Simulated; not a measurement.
# How many bands does the GW gap of CeO2 (Fm-3m) need?

How do accuracy and time trade against each other in G0W0 on CeO2 (Fm-3m)?

Main program and level: unnamed code; G0W0 on PBE, plane waves, PAW; PAW set soft_1.

In doubt: the elements are of a kind flagged for part-filled d or f shells, though by formal charges that shell is empty here, so the flag may not apply.

## Step 1: Starting point

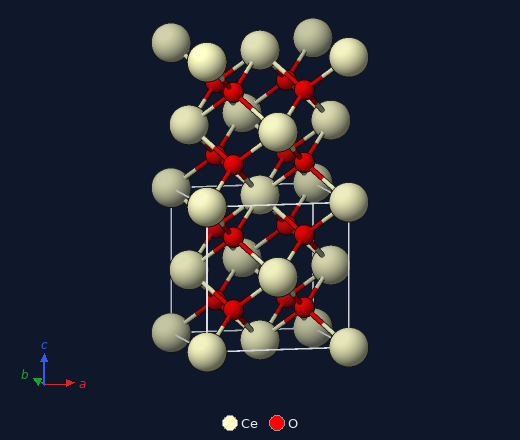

The cell as given, slightly off an axis (cerium light yellow, oxygen red). 1×1×2 cells are drawn. This picture shows the conventional cell, with its axes. Some periodic images of atoms are drawn too.

Structure file:

```cif
data_structure
_symmetry_space_group_name_H-M 'P 1'
_symmetry_Int_Tables_number 1
_cell_length_a 3.8235
_cell_length_b 3.8235
_cell_length_c 3.8235
_cell_angle_alpha 60.000
_cell_angle_beta 60.000
_cell_angle_gamma 60.000
_cell_volume 39.53
loop_
_atom_site_label
_atom_site_type_symbol
_atom_site_fract_x
_atom_site_fract_y
_atom_site_fract_z
_atom_site_occupancy
Ce1 Ce 0.00000 0.00000 0.00000 1
O2 O 0.25000 0.25000 0.25000 1
O3 O 0.75000 0.75000 0.75000 1
```

The cell and positions come from the Crystallography Open Database and are kept as given unless a step says otherwise. Spin-orbit coupling is left out unless a step names it.

## Step 2: 41 empty bands, screening to 60 eV

Now the one-shot GW correction: screening in the RPA, then the self-energy of the levels asked for. This step takes PAW set soft_1 files.

input.yaml

```yaml
crystal:
  lattice:
    - [0.0, 2.70365, 2.70365]
    - [2.70365, 0.0, 2.70365]
    - [2.70365, 2.70365, 0.0]
  atoms:
    - { symbol: Ce, position: [0.0, 0.0, 0.0] }
    - { symbol: O, position: [0.25, 0.25, 0.25] }
    - { symbol: O, position: [0.75, 0.75, 0.75] }
kpoints:
  mp_grid: { grid: [6, 6, 6] }
hamiltonian:
  xc: pbe
  pseudopotentials: { kind: paw, paw: { folder: soft_1 } }
scf:
  occupations: { method: fixed }
gw:
  n_empty_bands: 41
  ecut_chi: 60
  qp_bands: [v2, c2]
  qp_kpoints: band_edges
  screening: { model: contour_deformation }
```

Command:

```
dft run input.yaml --threads 3 --pin off --max-ram 92160MiB --backend cuda --events-out ev --progress --plain --runs-dir out --devices 1 --max-vram 13GiB
```

Numbers of over 12 decimals in the logs are rounded to 6 here.

What it wrote:

```text
GPUs: using 1 of 1 available (devices: 1).
Engine: dft, x86_64-unknown-linux-gnu
Pseudopotentials: kind: paw
Pseudopotential: Ce, paw, valence charge 12, recommended cutoff 420 eV (normal), soft_1/Ce.paw
Pseudopotential: O, paw, valence charge 6, recommended cutoff 420 eV (normal), soft_1/O.paw
Functional definition: PBE
  parameter kappa = 0.804
  parameter beta = 0.066725
  exchange = pbe_x(kappa = kappa, mu = beta*pi^2/3)
  correlation = pbe_c(beta = beta)
device memory: the entry about to start is reckoned to put 0.5 GiB on a device that reports 57.0 GiB free (of which the cap on the GPU budget leaves the run 13.0 GiB)
GPU FFT provider: cuFFT
GPU libraries: cuBLAS 13.8.2, cuFFT 12.4.0, cuSOLVER 12.3.4
Crystal: 3 atoms, lattice volume = 39.526 Å³
Basis set: ecut = 420 eV, 749 PW (Γ)
Bands: 16, of which v1, the nominal top of the filled ones, is band 12 counted from 1 (11 counted from 0)
Symmetry: 48 space group operations
Space group: Fm-3m (ITA 225), of the structure as read, at distance tolerance 3.4e-5 Å
k-points: 16 of 216
Non-local potential: Ce, projectors of the file, l = 0: 3, l = 1: 2, l = 2: 2, l = 3: 3
Non-local potential: O, projectors of the file, l = 0: 2, l = 1: 2, l = 2: 1
PAW form: soft (Blöchl's): semilocal exchange-correlation on the pseudo side does not see the compensation charge
PAW one-centre angular grid: Ce, 590 points (default); XC on 64 Gauss nodes
PAW one-centre angular grid: O, 110 points (default); XC on 64 Gauss nodes
Initial density: superposition of atomic densities (chi_scale 0.1, normalization cell, long waves kept (reshape's long-wave potential 0.00 eV rms))
Initial wavefunctions: pseudopotential atomic-orbital guess
GPU buffer pool allocated for 19683 grid points (all kernels)
GPU transforms: local potential and band sums: pruned to the plane-wave sphere, on 25×25×25
Functional: x = pbe(κ = 0.804, μ = 0.219515), c = pbe(β = 0.066725)
SCF iter   1: F=—  HF=-7716.061747 eV  |F-HF|=—  |Δ(HF+E_count)|=         —  Δρ=4.82e-2  dr2=6.40e-1  ethr=3.10e-3  ⟨swp⟩=4.0  Hψ=1022  notcnv=0  defer=17
preconditioner: auto → none  [insulator: Δε(μ)=2.178 eV  Ē_g=10.308 eV  n_scr=14 (ndim 8)  ℏωp=27.7 eV  f_vac=0.000  ε∞_Penn≈8.2]
SCF iter   2: F=—  HF=-7715.994605 eV  |F-HF|=—  |Δ(HF+E_count)|=   6.71e-2  Δρ=2.18e-2  dr2=1.40e-1  ethr=2.67e-3  ⟨swp⟩=2.8  Hψ=480  notcnv=0  defer=9
SCF iter   3: F=—  HF=-7716.029597 eV  |F-HF|=—  |Δ(HF+E_count)|=   3.50e-2  Δρ=1.48e-2  dr2=1.07e-1  ethr=5.82e-4  ⟨swp⟩=2.9  Hψ=450  notcnv=0  defer=8
SCF iter   4: F=—  HF=-7716.016413 eV  |F-HF|=—  |Δ(HF+E_count)|=   1.32e-2  Δρ=4.37e-3  dr2=6.33e-3  ethr=4.44e-4  ⟨swp⟩=2.6  Hψ=404  notcnv=0  defer=11
SCF iter   5: F=—  HF=-7716.016399 eV  |F-HF|=—  |Δ(HF+E_count)|=   1.42e-5  Δρ=7.95e-4  dr2=9.74e-5  ethr=2.64e-5  ⟨swp⟩=2.5  Hψ=371  notcnv=0  defer=26
SCF iter   6: F=—  HF=-7716.016493 eV  |F-HF|=—  |Δ(HF+E_count)|=   9.42e-5  Δρ=2.08e-4  dr2=1.55e-5  ethr=4.06e-7  ⟨swp⟩=2.0  Hψ=416  notcnv=0  defer=27
SCF iter   7: F=—  HF=-7716.016495 eV  |F-HF|=—  |Δ(HF+E_count)|=   1.99e-6  Δρ=3.05e-5  dr2=3.41e-7  ethr=6.44e-8  ⟨swp⟩=2.0  Hψ=328  notcnv=0  defer=27
SCF iter   8: F=-7716.016495 eV  HF=-7716.016495 eV  |F-HF|=2.28e-8  |Δ(HF+E_count)|=   1.15e-7  Δρ=7.72e-6  dr2=3.03e-8  ethr=4.17e-10  ⟨swp⟩=5.8  Hψ=998  notcnv=0
SCF 1 converged in 8 iterations: F = -7716.016495 eV  dr2 = 3.03e-8
  greatest PAW one-centre occupation: 0.982 electrons in one spin orbital (limit 2), on the Ce atom at site 0 (counted from 0), in its partial waves of l = 0
device memory: the entry about to start is reckoned to put 0.5 GiB on a device that reports 54.8 GiB free (of which the cap on the GPU budget leaves the run 13.0 GiB)
NSCF: frozen V_eff on 16 k-points, pencils in batches of 32, up to order 64
the band table was solved once the SCF had ended and its energy, with any forces and stress, was formed, with the checks that follow a solve (1534 applications of the Hamiltonian). They found nothing against the state; the energy, forces and stress were not computed again (output.eigenvalues in the input reference)
device memory: the entry about to start is reckoned to put 1.1 GiB on a device that reports 46.9 GiB free (of which the cap on the GPU budget leaves the run 13.0 GiB)
NSCF: frozen V_eff on 16 k-points
G₀W₀ screening: q 1/16
[... further progress lines ...]
device memory: the entry about to start is reckoned to put 0.3 GiB on a device that reports 51.2 GiB free (of which the cap on the GPU budget leaves the run 13.0 GiB)
NSCF: frozen V_eff on 1 k-points
device memory: the entry about to start is reckoned to put 0.3 GiB on a device that reports 51.1 GiB free (of which the cap on the GPU budget leaves the run 13.0 GiB)
NSCF: frozen V_eff on 1 k-points
SCF converged after 8 iterations
Free energy (F): -7716.016495 eV
Harris-Foulkes:  -7716.016495 eV  (|F-HF|=2.28e-8)
Internal energy: -7716.016495 eV  (E = F + TS)
E sigma→0 (E₀):  -7716.016495 eV
Fermi energy:    10.732522 eV
--- Per-component energies (eV) ---
  E_band       = 23.057425
  E_kinetic    = 579.440493
  E_local      = -919.001967  (includes V_loc(G=0)·N_el)
  E_nonlocal   = 202.413208
  E_hartree    = 343.686923
  E_xc         = -293.284034
  E_vxc        = -359.206418  (∫ρ·V_xc dr)
[...]
gw.qp_kpoints: band_edges: 16 of 16 stored k-points solved, in 1 pass; an edge of the gap read off the rows below is read off those points alone
  `?` marks the rows in doubt; gw_qp.tsv's column doubts and the gw_qp event give each row's grounds
    ik  band        ε_KS         Σx   Σc(E_QP)       V_xc       Z   E_QP_lin       E_QP  E_QP is
     0    11     10.2227   -25.9571     3.7152   -22.8741  0.6842    10.8455    10.8550  root
     0    12     10.2227   -25.9571     3.7152   -22.8741  0.6842    10.8455    10.8550  root
     0    13     13.1432   -23.6621   -12.4869   -38.5726  0.5628    16.0548    15.5668  root ?
     0    14     13.1432   -23.6621   -12.4869   -38.5726  0.5628    16.0548    15.5668  root ?
     1    11     10.1314   -25.6074     3.9284   -22.2117  0.6857    10.6566    10.6640  root
     1    12     10.1314   -25.6074     3.9284   -22.2117  0.6857    10.6566    10.6640  root
     1    13     13.1149   -23.5377   -12.3169   -38.2693  0.5663    16.0173    15.5296  root ?
     1    14     13.1149   -23.5377   -12.3169   -38.2693  0.5663    16.0173    15.5296  root ?
     2    11     10.0317   -25.5288     4.0935   -21.9068  0.6868    10.4971    10.5032  root
     2    12     10.0317   -25.5288     4.0935   -21.9068  0.6868    10.4971    10.5032  root
     2    13     13.0370   -23.5552   -12.0395   -38.0059  0.5724    15.9410    15.4482  root ?
     2    14     13.0370   -23.5552   -12.0395   -38.0059  0.5724    15.9410    15.4482  root ?
     3    11     10.0479   -25.9106     4.0276   -22.4116  0.6867    10.5691    10.5765  root
     3    12     10.0479   -25.9106     4.0276   -22.4116  0.6867    10.5691    10.5765  root
     3    13     12.8147   -23.1984   -11.0382   -36.6457  0.5938    15.6780    15.2238  root ?
     3    14     13.0016   -23.6853   -11.9768   -38.0850  0.5738    15.9168    15.4245  root ?
     4    11     10.4210   -26.1407     3.7046   -23.0754  0.6885    11.0514    11.0603  root
     4    12     10.4210   -26.1407     3.7046   -23.0754  0.6885    11.0514    11.0603  root
     4    13     13.0563   -23.3855   -12.2312   -38.0395  0.5703    15.9729    15.4791  root ?
     4    14     13.1588   -23.6386   -12.4104   -38.4581  0.5631    16.0537    15.5678  root ?
     5    11     10.4179   -26.0729     3.8817   -22.7677  0.6914    10.9869    10.9944  root
     5    12     10.4535   -25.9414     4.1204   -22.3126  0.6937    10.9393    10.9450  root
     5    13     12.9849   -23.3491   -11.9916   -37.7639  0.5758    15.9038    15.4081  root ?
     5    14     13.0900   -23.6254   -11.9351   -37.9421  0.5712    15.9545    15.4716  root ?
     6    11     10.1013   -25.8608     4.1162   -22.2400  0.6888    10.5903    10.5968  root
     6    12     10.4960   -25.8666     4.5241   -21.7102  0.6981    10.8603    10.8637  root
     6    13     12.8741   -23.2485   -11.1396   -36.7837  0.5897    15.7196    15.2696  root ?
     6    14     12.9809   -23.6276   -11.9202   -37.9711  0.5754    15.8968    15.4042  root ?
     7    11      9.6913   -24.9855     4.4248   -20.8834  0.6833    10.0105    10.0141  root
     7    12     10.7085   -26.2952     4.1318   -22.6777  0.6985    11.2172    11.2229  root
     7    13     12.9126   -23.3165   -11.3853   -37.1035  0.5850    15.7736    15.3143  root ?
     7    14     13.0447   -23.6753   -12.0497   -38.1345  0.5715    15.9472    15.4542  root ?
     8    11      9.7538   -24.7938     4.3464   -20.7790  0.6828    10.0818    10.0854  root
     8    12     10.6169   -26.3146     3.7322   -23.2182  0.6925    11.2445    11.2528  root
     8    13     13.0199   -23.3961   -11.9793   -37.7826  0.5744    15.9189    15.4271  root ?
     8    14     13.1022   -23.5976   -12.3170   -38.3339  0.5667    16.0113    15.5215  root ?
     9    11     10.5756   -26.1790     4.1316   -22.5591  0.6960    11.0815    11.0874  root
     9    12     10.5756   -26.1790     4.1316   -22.5591  0.6960    11.0815    11.0874  root
     9    13     12.9139   -23.0746   -11.8932   -37.4047  0.5806    15.8489    15.3508  root ?
     9    14     13.0915   -23.6251   -11.7979   -37.7921  0.5722    15.9374    15.4607  root ?
    10    11     10.1568   -25.6862     4.4630   -21.6065  0.6922    10.5360    10.5401  root
    10    12     10.4391   -25.7249     4.7082   -21.3332  0.6981    10.7529    10.7555  root
    10    13     12.9270   -23.3452   -11.8098   -37.5850  0.5797    15.8494    15.3570  root ?
    10    14     12.9496   -23.5144   -11.4725   -37.3806  0.5816    15.8082    15.3434  root ?
    11    11      9.9312   -26.4854     4.2227   -22.8664  0.6791    10.5248    10.5348  root
    11    12     10.7256   -26.0711     4.6225   -21.8103  0.7030    11.0841    11.0873  root
    11    13     12.8828   -23.1895   -11.2475   -36.8264  0.5878    15.7247    15.2721  root ?
    11    14     13.0185   -23.7826   -11.9256   -38.1161  0.5734    15.9161    15.4264  root ?
    12    11     10.0383   -25.2269     5.0851   -20.3462  0.6887    10.2414    10.2427  root
    12    12     10.2111   -26.9944     3.8431   -23.9114  0.6811    10.9577    10.9712  root
    12    13     12.8540   -22.9878   -11.7751   -37.2139  0.5844    15.8005    15.3049  root ?
    12    14     12.9562   -23.7792   -11.7185   -37.9155  0.5777    15.8543    15.3742  root ?
    13    11     10.0180   -25.3755     4.4604   -21.2667  0.6894    10.3659    10.3695  root
    13    12     10.7325   -26.2843     4.2086   -22.5699  0.6996    11.2214    11.2267  root
    13    13     12.9211   -23.3542   -11.6344   -37.4049  0.5817    15.8136    15.3375  root ?
    13    14     13.0494   -23.6253   -11.9488   -37.9680  0.5726    15.9338    15.4433  root ?
    14    11      9.9870   -26.2997     4.2368   -22.6067  0.6850    10.5229    10.5309  root
    14    12     10.5871   -25.8841     4.6716   -21.5474  0.7007    10.9192    10.9221  root
    14    13     12.8772   -23.2100   -11.2243   -36.8264  0.5883    15.7221    15.2693  root ?
    14    14     13.0002   -23.7346   -11.8763   -38.0245  0.5748    15.9027    15.4138  root ?
    15    11     10.0783   -26.0712     4.5121   -22.0263  0.6844    10.5395    10.5456  root
    15    12     10.1820   -26.0898     4.5092   -22.0479  0.6862    10.6432    10.6492  root
    15    13     12.9046   -23.3733   -11.3506   -37.1234  0.5852    15.7606    15.3041  root ?
    15    14     12.9851   -23.8133   -11.7926   -38.0180  0.5758    15.8814    15.3973  root ?
```

Run time: 11 s. Hardware: 1 × NVIDIA H100 80GB HBM3 (shared by 6 runs) with 3 threads of AMD EPYC 7R13 (Zen 3), shared host; peak memory 0.98 GiB.

This step gave:

```
bands summed                                 : 53
RPA ε∞ on this mesh (eigenvalues)            : 7.657, 7.657, 7.657
plane waves in the screening matrix          : 51
q-points in the mesh                         : 216
G0W0 gap on the mesh                         : 3.971 eV
k of the valence top                         : 0, 0.1667, -0.1667
k of the conduction bottom                   : 0, 0, -0.5
starting gap on the mesh                     : 2.082 eV
Z at the valence top                         : 0.6925
Z at the conduction bottom                   : 0.5938
least direct G0W0 gap on the computed points : 4.091 eV
```

The gap on the mesh goes from 2.08 eV to 3.97 eV, a correction of +1.89 eV, though a band edge has moved to another state. The program marks an edge row as in doubt.

## Step 3: 117 empty bands, screening to 120 eV

Bands and screening cutoff are moved together, since each hides the error of the other.

Changes to input.yaml since step 2:

```diff
@@ -17,4 +17,4 @@
 gw:
-  n_empty_bands: 41
-  ecut_chi: 60
+  n_empty_bands: 117
+  ecut_chi: 120
   qp_bands: [v2, c2]
```

What it wrote:

```text
GPUs: using 1 of 1 available (devices: 1).
[...]
GPU FFT provider: cuFFT
GPU libraries: cuBLAS 13.8.2, cuFFT 12.4.0, cuSOLVER 12.3.4
Crystal: 3 atoms, lattice volume = 39.526 Å³
Basis set: ecut = 420 eV, 749 PW (Γ)
Bands: 16, of which v1, the nominal top of the filled ones, is band 12 counted from 1 (11 counted from 0)
Symmetry: 48 space group operations
[...]
k-points: 16 of 216
[...]
GPU buffer pool allocated for 19683 grid points (all kernels)
[...]
SCF iter   1: F=—  HF=-7716.061747 eV  |F-HF|=—  |Δ(HF+E_count)|=         —  Δρ=4.82e-2  dr2=6.40e-1  ethr=3.10e-3  ⟨swp⟩=4.0  Hψ=1022  notcnv=0  defer=17
[...]
SCF iter   8: F=-7716.016495 eV  HF=-7716.016495 eV  |F-HF|=2.28e-8  |Δ(HF+E_count)|=   1.15e-7  Δρ=7.72e-6  dr2=3.03e-8  ethr=4.17e-10  ⟨swp⟩=5.8  Hψ=998  notcnv=0
SCF 1 converged in 8 iterations: F = -7716.016495 eV  dr2 = 3.03e-8
[...]
NSCF: frozen V_eff on 16 k-points, pencils in batches of 32, up to order 64
[...]
NSCF: frozen V_eff on 16 k-points
G₀W₀ screening: q 1/16
[... further progress lines ...]
[...]
SCF converged after 8 iterations
Free energy (F): -7716.016495 eV
[...]
Internal energy: -7716.016495 eV  (E = F + TS)
E sigma→0 (E₀):  -7716.016495 eV
Fermi energy:    10.732522 eV
[...]
--- Band table (eV; the first three rows and the last of 16) ---
  k-point 0: bands = [... 8 lower, 6.9568, 10.2227, 10.2227, 10.2227, 13.1432, 13.1432, 13.1432, 13.3961]
[...]
0    14     13.1432   -23.6621   -13.0740   -38.5726  0.5499    15.3831    14.9797  root ?
     1    11     10.1314   -25.6074     3.5954   -22.2117  0.6779    10.3299    10.3311  root
     1    12     10.1314   -25.6074     3.5954   -22.2117  0.6779    10.3299    10.3311  root
     1    13     13.1149   -23.5377   -12.8900   -38.2693  0.5536    15.3491    14.9565  root ?
     1    14     13.1149   -23.5377   -12.8900   -38.2693  0.5536    15.3491    14.9565  root ?
     2    11     10.0317   -25.5288     3.7697   -21.9068  0.6790    10.1788    10.1794  root
     2    12     10.0317   -25.5288     3.7697   -21.9068  0.6790    10.1788    10.1794  root
     2    13     13.0370   -23.5552   -12.5854   -38.0059  0.5597    15.2817    14.9024  root ?
     2    14     13.0370   -23.5552   -12.5854   -38.0059  0.5597    15.2817    14.9024  root ?
     3    11     10.0479   -25.9106     3.6946   -22.4116  0.6787    10.2424    10.2435  root
     3    12     10.0479   -25.9106     3.6946   -22.4116  0.6787    10.2424    10.2435  root
     3    13     12.8147   -23.1984   -11.5338   -36.6457  0.5817    15.0538    14.7282  root ?
     3    14     13.0016   -23.6853   -12.5195   -38.0850  0.5611    15.2605    14.8818  root ?
[...]
14    11      9.9870   -26.2997     3.8970   -22.6067  0.6771    10.1898    10.1910  root
    14    12     10.5871   -25.8841     4.3436   -21.5474  0.6929    10.5940    10.5940  root
    14    13     12.8772   -23.2100   -11.7297   -36.8264  0.5760    15.0959    14.7639  root ?
    14    14     13.0002   -23.7346   -12.4134   -38.0245  0.5621    15.2520    14.8767  root ?
    15    11     10.0783   -26.0712     4.1773   -22.0263  0.6768    10.2102    10.2108  root
    15    12     10.1820   -26.0898     4.1719   -22.0479  0.6786    10.3114    10.3120  root
    15    13     12.9046   -23.3733   -11.8656   -37.1234  0.5727    15.1306    14.7891  root ?
    15    14     12.9851   -23.8133   -12.3260   -38.0180  0.5631    15.2369    14.8638  root ?
```

The job ended after 18 s (1 × NVIDIA H100 80GB HBM3 (shared by 6 runs) with 3 threads; peak memory 1.1 GiB; 20 s of CPU time).

This step gave:

| Property | Result |
| --- | --- |
| bands summed | 129 |
| RPA ε∞ on this mesh (eigenvalues) | 7.622, 7.622, 7.622 |
| plane waves in the screening matrix | 113 |
| q-points in the mesh | 216 |
| G0W0 gap on the mesh | 3.831 eV |
| k of the valence top | 0, 0.1667, -0.1667 |
| k of the conduction bottom | 0, 0, -0.5 |
| starting gap on the mesh | 2.082 eV |
| Z at the valence top | 0.6843 |
| Z at the conduction bottom | 0.5817 |
| least direct G0W0 gap on the computed points | 3.919 eV |

Against the run with 6×6×6 mesh, 41 empty bands, screening to 60 eV, PAW set soft_1 files, the gap moves by −0.14 eV.

## Step 4: 253 empty bands, screening to 200 eV

Changes to input.yaml since step 3:

```diff
@@ -17,4 +17,4 @@
 gw:
-  n_empty_bands: 117
-  ecut_chi: 120
+  n_empty_bands: 253
+  ecut_chi: 200.0
   qp_bands: [v2, c2]
```

What it wrote:

```text
GPUs: using 1 of 1 available (devices: 1).
[...]
GPU FFT provider: cuFFT
GPU libraries: cuBLAS 13.8.2, cuFFT 12.4.0, cuSOLVER 12.3.4
Crystal: 3 atoms, lattice volume = 39.526 Å³
Basis set: ecut = 420 eV, 749 PW (Γ)
Bands: 16, of which v1, the nominal top of the filled ones, is band 12 counted from 1 (11 counted from 0)
Symmetry: 48 space group operations
[...]
k-points: 16 of 216
[...]
14    14     13.0002   -23.7346   -12.5745   -38.0245  0.5554    14.9948    14.7155  root ?
    15    11     10.0783   -26.0712     3.9653   -22.0263  0.6721     9.9986     9.9988  root
    15    12     10.1820   -26.0898     3.9577   -22.0479  0.6739    10.0975    10.0977  root
    15    13     12.9046   -23.3733   -12.0332   -37.1234  0.5660    14.8777    14.6215  root ?
    15    14     12.9851   -23.8133   -12.4871   -38.0180  0.5564    14.9803    14.7026  root ?
[key lines of the parts left out:]
SCF converged after 8 iterations
Free energy (F): -7716.016495 eV
Fermi energy:    10.732522 eV
```

Wall time 18 s (1 × NVIDIA H100 80GB HBM3 (shared by 6 runs) with 3 threads); peak memory 1.3 GiB.

Numbers from this step:

```
bands summed                                 : 265
RPA ε∞ on this mesh (eigenvalues)            : 7.592, 7.592, 7.592
plane waves in the screening matrix          : 259
G0W0 gap on the mesh                         : 3.890 eV
k of the valence top                         : 0, 0.1667, -0.1667
k of the conduction bottom                   : 0, 0, -0.5
starting gap on the mesh                     : 2.082 eV
least direct G0W0 gap on the computed points : 3.985 eV
```

Against the run with 6×6×6 mesh, 117 empty bands, screening to 120 eV, PAW set soft_1 files, the gap moves by +0.06 eV.

[end of part 1 of 2]

[Paths, hosts, dates, memory and timing lines, banners, echoed tables and standing remarks are left out of the program output.]

[Logs are printed without paths, hosts, clocks, repeated set-up lines and the standing remarks that a program may print on its own settings, such as how far it seeks lower states.]

[Runs of the session that timed out or met a known fault of the program may be left out.]

[Cells called generated may have been cut or substituted from an entry of the Crystallography Open Database or the Materials Project.]

[Hosts, paths, dates, database ids (printed as entryN), source tags and the programs' standing remarks are cut or masked in the printed files.]
